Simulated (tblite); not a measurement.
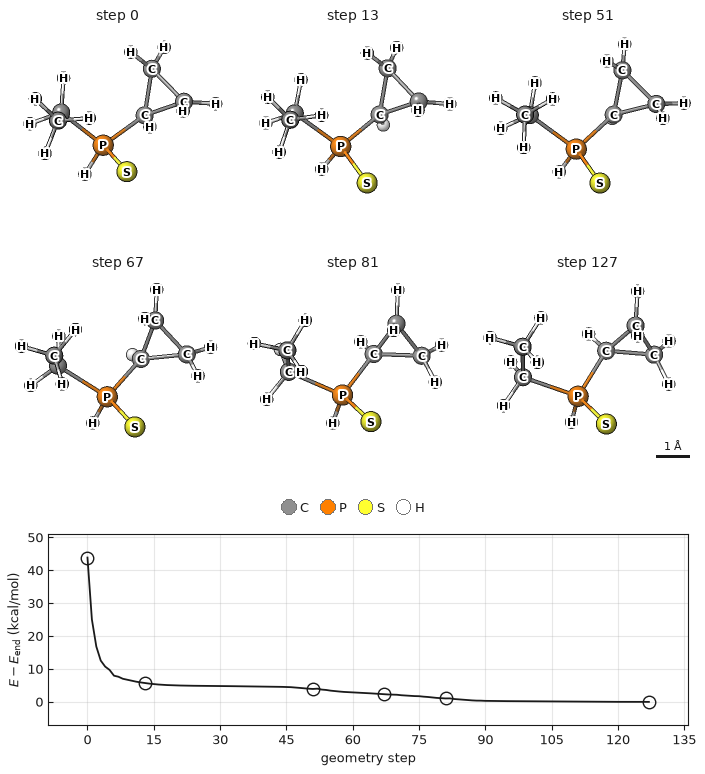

Frames of a relaxation of C₅H₁₁PS, marked on the history of the run. A ball-and-stick model, seen at a tilt.

Method: tblite, GFN2-xTB geometry optimisation, gas phase. 

Describe the path.

Answer. After 127 geometry steps the energy has fallen by 43.9 kcal/mol. An H atom moves most after the best rigid fit: 2.03 Å. Largest moves by element: H 2.03 Å, C 1.04 Å, S 0.50 Å, P 0.29 Å. Some distances before and after: C–S 2.791 → 3.549 Å, P–S 1.729 → 1.929 Å, C–P 1.781 → 1.845 Å, C–H 1.119 → 1.084 Å. Among the angles between lasting bonds that change: C–P–C 113.7° → 105.4°, C–P–S 107.8° → 116.0°, C–P–H 107.7° → 100.7°. Groups turn about C–P by about 70°, C–P by about 55°. From step 0 to 13: the S atom moves most (0.39 Å), energy −38.2 kcal/mol. From step 13 to 51: H atoms move most (0.52 Å), energy −1.80 kcal/mol. From step 51 to 67: an H atom moves most (0.63 Å), energy −1.59 kcal/mol. From step 67 to 81: H atoms move most (0.63 Å), energy −1.29 kcal/mol. From step 81 to 127: an H atom moves most (0.48 Å), energy −1.05 kcal/mol.

| step | E − E(0), kcal/mol |
| --- | --- |
| 0 | 0.00 |
| 1 | -18.82 |
| 2 | -27.05 |
| 3 | -31.33 |
| 4 | -33.15 |
| 5 | -34.17 |
| 6 | -35.93 |
| 7 | -36.24 |
| 8 | -36.86 |
| 9 | -37.16 |
| 10 | -37.48 |
| 16 | -38.61 |
| 22 | -38.95 |
| 28 | -39.03 |
| 35 | -39.15 |
| 41 | -39.25 |
| 47 | -39.51 |
| 53 | -40.15 |
| 59 | -40.93 |
| 65 | -41.38 |
| 72 | -41.95 |
| 78 | -42.55 |
| 84 | -43.13 |
| 90 | -43.58 |
| 96 | -43.67 |
| 102 | -43.73 |
| 109 | -43.81 |
| 115 | -43.85 |
| 121 | -43.88 |
| 127 | -43.89 |

The GFN2-xTB geometry optimisation behind this (18 atoms in its input) took 0.95 s on one thread of Arm Neoverse V1, with a peak memory of 0.18 GiB. The host was shared with other jobs.
